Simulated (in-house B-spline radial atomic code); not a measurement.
U³⁺ (Z = 92, 89 electrons) in the configuration [Rn] 5f2 5g1 (open shells shared over both j by 2j + 1). Level of theory: Dirac-Hartree-Fock, average of configuration, Fermi nucleus, basis-set limit. Computed with an in-house B-spline radial code.

```
Z = 92
electrons = 89.0
configuration = [Rn] 5f2 5g1
hamiltonian = dirac
method = hf
spin_polarised = False
nucleus = fermi
rms_radius = 5.8571
mass_number = 238
atomic_mass = 238.050786936
speed_of_light = 137.035999084
```

Wanted: the radial probability densities P² (large components) of 5f5/2 and 5g9/2.

5f5/2: outer maximum at 1.03 bohr, ⟨r⟩ = 1.30 bohr, 1 node, eigenvalue −42.1 eV; 5g9/2: outer maximum at 6.18 bohr, ⟨r⟩ = 6.79 bohr, 0 nodes, eigenvalue −8.75 eV.

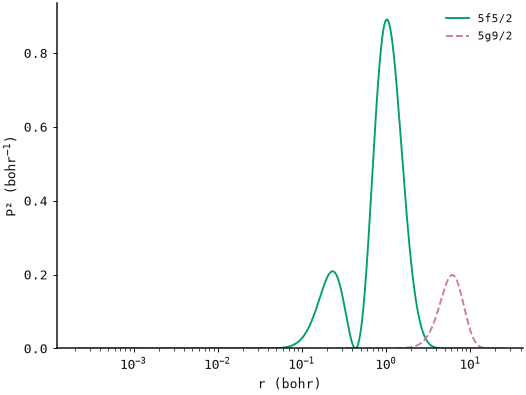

The run behind this took 2.5 s of wall time on one thread (processor not recorded).
